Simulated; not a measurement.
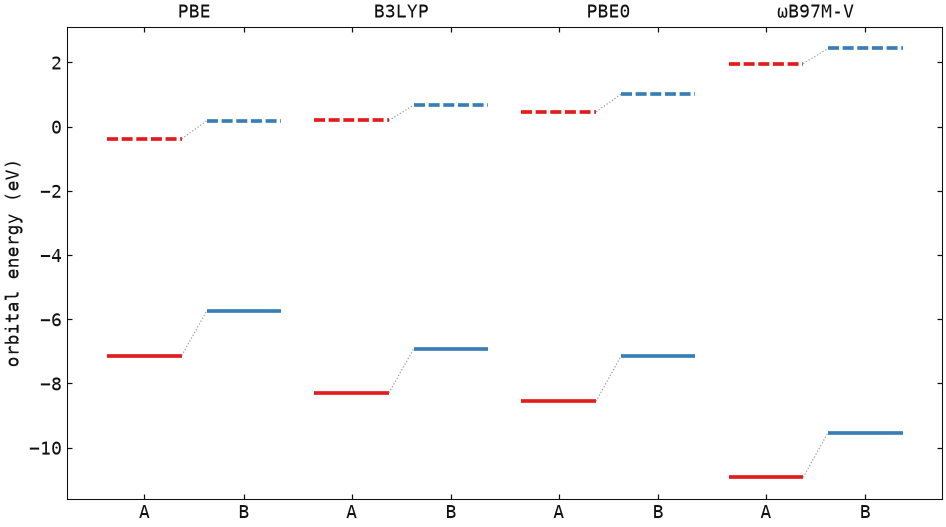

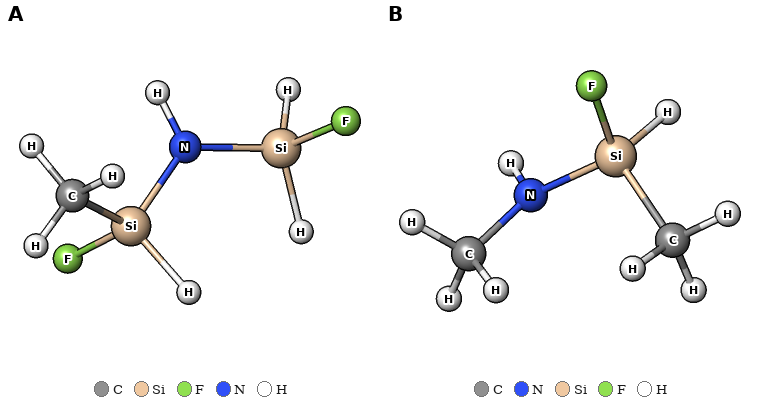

One change: A, CH₇F₂NSi₂ (SMILES C[Si@@H](F)N[SiH2]F), becomes B, C₂H₈FNSi (SMILES CN[Si@H](C)F). SiH₂F (bound through Si) on N is replaced by CH₃. HOMO (solid) and LUMO (dashed) computed in def2-TZVPP at PBE0-D4/def2-TZVP geometries, both minima by their frequencies, gas phase. Empty levels above zero depend strongly on the basis.

Question: What does the change do to HOMO and LUMO?

Answer: PBE: the HOMO rises by 1.39 eV, the LUMO rises by 0.56 eV, and the separation goes from 6.75 to 5.92 eV. B3LYP: the HOMO rises by 1.38 eV, the LUMO rises by 0.48 eV, and the separation goes from 8.49 to 7.59 eV. PBE0: the HOMO rises by 1.41 eV, the LUMO rises by 0.55 eV, and the separation goes from 9.02 to 8.16 eV. ωB97M-V: the HOMO rises by 1.40 eV, the LUMO rises by 0.47 eV, and the separation goes from 12.89 to 11.97 eV.

Question: Do the functionals agree on the effect?

Answer: They agree on the direction for both levels; the HOMO shift lies between 1.38 and 1.41 eV and the LUMO shift between 0.47 and 0.56 eV, while the separations themselves differ by up to 6.1 eV between functionals.

Known limits of this run: one conformer of each flexible molecule.
